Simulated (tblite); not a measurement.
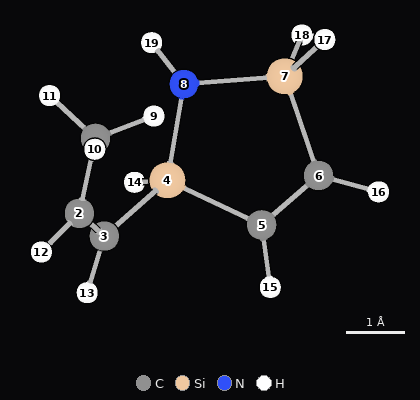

*The input geometry (ball-and-stick view, seen at a tilt; atoms are numbered from 1 in the order of the input).*

**Geometry relaxation of C$_{5}$H$_{11}$NSi$_{2}$ (part 1 of 2)**

C$_{5}$H$_{11}$NSi$_{2}$, computed with GFN2-xTB geometry optimisation, gas phase (tblite 0.8.0).

It belongs to a series of runs on one base structure; here: C-C bond made double.

**The program's output**
```
step      E/eV     max force
  0    -615.78740    2.161
  1    -616.01462    1.280
  2    -616.11031    1.001
  3    -616.19159    0.890
  4    -616.27046    0.846
  5    -616.33653    0.512
  6    -616.36677    0.410
  7    -616.38823    0.364
  8    -616.40574    0.296
  9    -616.42463    0.348
 10    -616.43752    0.223
 11    -616.44705    0.193
 12    -616.45551    0.207
 13    -616.46383    0.197
 14    -616.47095    0.180
 15    -616.47550    0.158
 16    -616.47856    0.156
 17    -616.48085    0.131
 18    -616.48281    0.112
 19    -616.48471    0.099
 20    -616.48605    0.095
 21    -616.48736    0.094
 22    -616.48862    0.092
 23    -616.48984    0.081
 24    -616.49093    0.079
 25    -616.49185    0.065
 26    -616.49266    0.064
 27    -616.49353    0.085
 28    -616.49452    0.088
 29    -616.49553    0.072
 30    -616.49649    0.071
 31    -616.49736    0.075
 32    -616.49822    0.084
 33    -616.49919    0.083
 34    -616.50025    0.101
 35    -616.50134    0.101
 36    -616.50245    0.092
 37    -616.50360    0.079
 38    -616.50472    0.094
 39    -616.50570    0.099
 40    -616.50646    0.066
 41    -616.50710    0.057
 42    -616.50778    0.059
 43    -616.50847    0.084
 44    -616.50912    0.069
 45    -616.50969    0.053
 46    -616.51022    0.046
 47    -616.51075    0.067
 48    -616.51129    0.073
 49    -616.51181    0.049
 50    -616.51227    0.048
 51    -616.51265    0.039
 52    -616.51297    0.048
 53    -616.51327    0.042
 54    -616.51364    0.042
 55    -616.51405    0.050
 56    -616.51443    0.042
 57    -616.51472    0.040
 58    -616.51497    0.038
 59    -616.51528    0.049
 60    -616.51568    0.055
 61    -616.51608    0.038
 62    -616.51633    0.036
 63    -616.51649    0.034
 64    -616.51665    0.033
 65    -616.51686    0.039
 66    -616.51736    0.056
 67    -616.51770    0.056
 68    -616.51805    0.047
 69    -616.51831    0.044
 70    -616.51855    0.035
 71    -616.51882    0.046
 72    -616.51915    0.053
 73    -616.51947    0.048
 74    -616.51973    0.040
 75    -616.51998    0.042
 76    -616.52029    0.046
 77    -616.52069    0.052
 78    -616.52108    0.046
 79    -616.52139    0.045
 80    -616.52165    0.040
 81    -616.52175    0.078
 82    -616.52224    0.059
 83    -616.52259    0.038
 84    -616.52294    0.034
 85    -616.52311    0.028
 86    -616.52335    0.034
 87    -616.52359    0.038
 88    -616.52395    0.029
 89    -616.52410    0.023
 90    -616.52420    0.023
 91    -616.52430    0.019
 92    -616.52441    0.019
 93    -616.52452    0.024
 94    -616.52464    0.031
 95    -616.52476    0.030
 96    -616.52488    0.023
 97    -616.52501    0.020
 98    -616.52515    0.029
 99    -616.52532    0.029
100    -616.52547    0.030
101    -616.52559    0.027
102    -616.52572    0.022
103    -616.52588    0.029
104    -616.52605    0.027
105    -616.52618    0.021
106    -616.52625    0.020
107    -616.52631    0.020
108    -616.52640    0.021
109    -616.52652    0.023
110    -616.52665    0.027
111    -616.52676    0.026
112    -616.52684    0.022
113    -616.52693    0.018
114    -616.52702    0.019
115    -616.52710    0.015
116    -616.52715    0.019
117    -616.52721    0.023
118    -616.52732    0.030
119    -616.52751    0.036
120    -616.52774    0.032
121    -616.52794    0.039
122    -616.52810    0.032
123    -616.52827    0.033
124    -616.52857    0.042
125    -616.52904    0.056
126    -616.52967    0.060
127    -616.53026    0.048
128    -616.53077    0.042
129    -616.53123    0.043
130    -616.53166    0.052
131    -616.53221    0.058
132    -616.53284    0.085
133    -616.53351    0.102
134    -616.53386    0.133
135    -616.53455    0.076
136    -616.53511    0.082
137    -616.53593    0.064
138    -616.53704    0.068
139    -616.53797    0.070
140    -616.53975    0.088
141    -616.54214    0.096
142    -616.54369    0.079
143    -616.54421    0.114
144    -616.54410    0.153
145    -616.54556    0.054
146    -616.54604    0.055
147    -616.54672    0.063
148    -616.54748    0.046
149    -616.54792    0.044
150    -616.54840    0.042
151    -616.54880    0.039
152    -616.54910    0.045
153    -616.54940    0.054
154    -616.54969    0.042
155    -616.55000    0.041
156    -616.55032    0.032
157    -616.55053    0.028
158    -616.55084    0.032
159    -616.55101    0.030
160    -616.55117    0.025
161    -616.55134    0.026
162    -616.55153    0.024
163    -616.55167    0.022
164    -616.55175    0.023
165    -616.55180    0.017
166    -616.55185    0.015
167    -616.55190    0.013
168    -616.55193    0.014
169    -616.55196    0.014
170    -616.55198    0.009
```

**Trajectory as extended XYZ (Å, eV, eV/Å), 12 of the 171 frames kept, from step=0 to step=170**
```
19
Properties=species:S:1:pos:R:3:forces:R:3 step=0 energy=-615.78740
C     2.3986    0.3854    0.6998    0.9830   1.4280   0.0340
C     2.2873   -0.5310   -0.4546    1.1400  -0.1150  -0.0230
C     1.1976   -1.1399   -0.8447    0.3690  -0.4790  -0.8260
Si   -0.4308   -0.9269   -0.0679   -0.1030  -1.7770   1.2250
C    -1.5686   -0.0540   -1.1902   -0.2950   0.0300  -1.9210
C    -2.3106    0.8483   -0.5875   -0.6640   0.6450  -0.4100
Si   -1.9660    0.9449    1.2126    0.1870   0.4540   1.7610
N    -0.5029   -0.0637    1.4603   -1.6280  -0.1070   0.3990
H     1.5172    1.0355    0.8577    0.2960  -0.9200   0.1640
H     3.2026    1.1008    0.4300   -0.1250  -0.2130   0.3040
H     2.7497   -0.1207    1.6209   -0.5470   0.2230  -0.4950
H     3.2170   -0.7373   -1.0011   -0.1370   0.1690   0.3060
H     1.2712   -1.7942   -1.7072   -0.1610   0.0220   0.1030
H    -1.0025   -2.2863    0.1411    0.0300   0.0160   0.0250
H    -1.6225   -0.2535   -2.2755   -0.0250   0.1430   0.5870
H    -3.0409    1.4683   -1.0998    0.0700  -0.0900   0.0180
H    -1.7110    2.3567    1.5837    0.1210  -0.3180   0.0560
H    -3.1431    0.4235    1.9448    0.2280   0.0400  -0.0140
H    -0.5520   -0.6468    2.3306    0.2630   0.8500  -1.2940
19
Properties=species:S:1:pos:R:3:forces:R:3 step=15 energy=-616.47550
C     2.4819    0.4286    0.6797   -0.0350  -0.0140   0.0030
C     2.3712   -0.5374   -0.4531   -0.0240   0.1280  -0.0900
C     1.2617   -1.1670   -0.8198    0.0080  -0.0010   0.0330
Si   -0.4825   -1.0825   -0.1070   -0.0400  -0.1000  -0.0170
C    -1.6291   -0.0633   -1.2080    0.0620  -0.0290  -0.0110
C    -2.3487    0.8698   -0.5897    0.0310  -0.0090  -0.0450
Si   -2.0883    0.9984    1.2651    0.0400  -0.0130   0.0440
N    -0.7899   -0.1472    1.3291    0.0520  -0.0320   0.0110
H     1.5237    0.9143    0.8409    0.0210  -0.0120   0.1230
H     3.2462    1.1838    0.4937   -0.0620  -0.0800  -0.0590
H     2.7652   -0.1126    1.5843   -0.0220   0.0650   0.0230
H     3.2886   -0.7052   -1.0080    0.0440  -0.0590   0.0510
H     1.3477   -1.8437   -1.6630   -0.0540  -0.0200   0.0200
H    -0.9712   -2.4638    0.1271    0.0690   0.0970  -0.0830
H    -1.6869   -0.2030   -2.2809   -0.0220  -0.0280   0.0170
H    -3.0171    1.5170   -1.1418   -0.0590   0.0260   0.0240
H    -1.6421    2.3186    1.7174    0.0370   0.0480   0.0020
H    -3.2227    0.5380    2.0695   -0.0960   0.0160   0.0030
H    -0.4176   -0.4337    2.2178    0.0500   0.0170  -0.0510
19
Properties=species:S:1:pos:R:3:forces:R:3 step=31 energy=-616.49736
C     2.4637    0.4361    0.6950   -0.0210  -0.0020   0.0130
C     2.3577   -0.5335   -0.4336    0.0350  -0.0430   0.0420
C     1.2581   -1.1706   -0.8138   -0.0060   0.0450  -0.0160
Si   -0.4946   -1.0910   -0.1338   -0.0290  -0.0290  -0.0210
C    -1.6504   -0.0627   -1.2146    0.0290  -0.0190   0.0070
C    -2.3525    0.8749   -0.5832    0.0280  -0.0060  -0.0090
Si   -2.0608    1.0025    1.2697   -0.0040  -0.0050  -0.0060
N    -0.7937   -0.1797    1.3197    0.0000   0.0180  -0.0510
H     1.4985    0.8821    0.9104   -0.0230   0.0020   0.0380
H     3.1846    1.2185    0.4630   -0.0310   0.0000  -0.0190
H     2.8173   -0.0820    1.5885    0.0070   0.0220  -0.0010
H     3.2961   -0.7369   -0.9388    0.0330  -0.0010  -0.0370
H     1.3524   -1.8579   -1.6471    0.0110  -0.0170   0.0140
H    -0.9530   -2.4882    0.0350   -0.0090   0.0740   0.0060
H    -1.7384   -0.2205   -2.2826   -0.0320  -0.0020   0.0090
H    -3.0491    1.5150   -1.1105    0.0060   0.0040  -0.0020
H    -1.5766    2.3115    1.7278    0.0130  -0.0290  -0.0110
H    -3.2511    0.5920    2.0258    0.0180   0.0000   0.0470
H    -0.3179   -0.4004    2.1763   -0.0240  -0.0140  -0.0010
19
Properties=species:S:1:pos:R:3:forces:R:3 step=46 energy=-616.51022
C     2.4331    0.4425    0.7184    0.0240   0.0220   0.0250
C     2.3622   -0.5547   -0.3876    0.0030   0.0360   0.0000
C     1.2710   -1.1790   -0.8133    0.0120   0.0200  -0.0160
Si   -0.4996   -1.0878   -0.1842   -0.0320  -0.0040  -0.0010
C    -1.6800   -0.0602   -1.2377    0.0040   0.0100  -0.0040
C    -2.3601    0.8833   -0.5895    0.0140  -0.0070   0.0010
Si   -2.0221    1.0113    1.2575    0.0170   0.0060  -0.0070
N    -0.7667   -0.1816    1.2761   -0.0140  -0.0110   0.0280
H     1.4452    0.7971    0.9956    0.0240  -0.0290  -0.0060
H     3.0528    1.2880    0.4203   -0.0370   0.0090  -0.0200
H     2.9090   -0.0098    1.5901   -0.0140  -0.0050   0.0140
H     3.3216   -0.7632   -0.8538   -0.0240  -0.0230  -0.0210
H     1.3932   -1.8738   -1.6361    0.0100  -0.0300   0.0060
H    -0.9968   -2.4666   -0.0136    0.0150  -0.0270  -0.0100
H    -1.8162   -0.2344   -2.2990    0.0110   0.0350   0.0280
H    -3.0723    1.5222   -1.0995    0.0210  -0.0260   0.0200
H    -1.4898    2.3035    1.7077   -0.0090   0.0100  -0.0230
H    -3.1818    0.6184    2.0690    0.0020   0.0070   0.0030
H    -0.3126   -0.4460    2.1328   -0.0280   0.0060  -0.0190
19
Properties=species:S:1:pos:R:3:forces:R:3 step=62 energy=-616.51633
C     2.4117    0.4511    0.7235   -0.0110   0.0040  -0.0160
C     2.3628   -0.5597   -0.3705   -0.0120  -0.0050  -0.0040
C     1.2780   -1.1909   -0.8027   -0.0070  -0.0010  -0.0120
Si   -0.5042   -1.0975   -0.2015    0.0080   0.0010   0.0020
C    -1.6745   -0.0452   -1.2430    0.0090  -0.0020  -0.0040
C    -2.3563    0.8872   -0.5816   -0.0030  -0.0140  -0.0010
Si   -1.9984    1.0159    1.2585    0.0130  -0.0040   0.0120
N    -0.7907   -0.2248    1.2775   -0.0010  -0.0120   0.0050
H     1.4131    0.7122    1.0546   -0.0150   0.0100   0.0140
H     2.9206    1.3490    0.3763    0.0170   0.0250  -0.0070
H     2.9798    0.0590    1.5677    0.0140  -0.0040   0.0000
H     3.3273   -0.7723   -0.8247   -0.0150  -0.0040  -0.0010
H     1.4123   -1.9035   -1.6091    0.0110   0.0070  -0.0020
H    -0.9877   -2.4856   -0.0704   -0.0180  -0.0080   0.0050
H    -1.8110   -0.1963   -2.3069    0.0170  -0.0070   0.0050
H    -3.0710    1.5308   -1.0799    0.0160  -0.0060  -0.0120
H    -1.4342    2.3176    1.6361    0.0190   0.0080   0.0290
H    -3.1383    0.6717    2.1153   -0.0170   0.0080   0.0000
H    -0.3490   -0.5096    2.1340   -0.0260   0.0040  -0.0160
19
Properties=species:S:1:pos:R:3:forces:R:3 step=77 energy=-616.52069
C     2.3923    0.4769    0.7111    0.0020  -0.0110  -0.0070
C     2.3478   -0.5495   -0.3687   -0.0130   0.0050  -0.0180
C     1.2710   -1.2038   -0.7870    0.0080  -0.0100  -0.0110
Si   -0.5147   -1.1296   -0.1910    0.0400   0.0270  -0.0180
C    -1.6418   -0.0434   -1.2428   -0.0380  -0.0060   0.0100
C    -2.3233    0.8911   -0.5838    0.0010   0.0090   0.0100
Si   -1.9773    1.0143    1.2616   -0.0400   0.0100  -0.0120
N    -0.8305   -0.2820    1.2958   -0.0130   0.0070  -0.0060
H     1.4007    0.6778    1.1011   -0.0120   0.0030  -0.0010
H     2.8198    1.4028    0.3257   -0.0050  -0.0080  -0.0040
H     3.0375    0.1326    1.5199    0.0050   0.0080   0.0170
H     3.3121   -0.7514   -0.8297   -0.0290   0.0130   0.0010
H     1.4146   -1.9144   -1.5943    0.0040  -0.0080   0.0230
H    -1.0172   -2.5124   -0.0904    0.0040  -0.0130   0.0030
H    -1.7623   -0.1842   -2.3102    0.0010  -0.0090   0.0120
H    -3.0260    1.5421   -1.0907    0.0390   0.0150   0.0100
H    -1.3468    2.2843    1.6484    0.0070   0.0060   0.0020
H    -3.1411    0.7460    2.1172    0.0190  -0.0130  -0.0320
H    -0.4245   -0.5878    2.1611    0.0200  -0.0240   0.0220
19
Properties=species:S:1:pos:R:3:forces:R:3 step=93 energy=-616.52452
C     2.3652    0.5029    0.6930    0.0000   0.0140   0.0070
C     2.3259   -0.5324   -0.3777    0.0010  -0.0050   0.0000
C     1.2620   -1.2219   -0.7709    0.0030   0.0020  -0.0070
Si   -0.5247   -1.1604   -0.1771    0.0040   0.0010   0.0050
C    -1.6278   -0.0534   -1.2328   -0.0090  -0.0060  -0.0040
C    -2.2670    0.9175   -0.5848    0.0090   0.0040  -0.0050
Si   -1.9537    1.0131    1.2658    0.0050   0.0000   0.0000
N    -0.8541   -0.3238    1.3135    0.0060  -0.0050   0.0130
H     1.3810    0.6663    1.1197    0.0080  -0.0040  -0.0150
H     2.7414    1.4430    0.2882   -0.0190  -0.0120  -0.0070
H     3.0555    0.1911    1.4782   -0.0150   0.0070   0.0140
H     3.2868   -0.7158   -0.8517    0.0000   0.0030   0.0020
H     1.4179   -1.9429   -1.5659   -0.0100  -0.0090  -0.0030
H    -1.0206   -2.5459   -0.0868   -0.0060  -0.0030   0.0020
H    -1.7488   -0.1975   -2.2992    0.0140   0.0090  -0.0110
H    -2.9270    1.6045   -1.1003    0.0010  -0.0040   0.0000
H    -1.2879    2.2545    1.6836   -0.0020   0.0070   0.0100
H    -3.1534    0.7672    2.0740    0.0030  -0.0020   0.0100
H    -0.4803   -0.6568    2.1844    0.0070   0.0020  -0.0100
```

Timing: the GFN2-xTB geometry optimisation behind this (19 atoms in its input) needed 1.6 s on one thread of Arm Neoverse V1, with a peak memory of 0.18 GiB. The host was shared with other jobs.
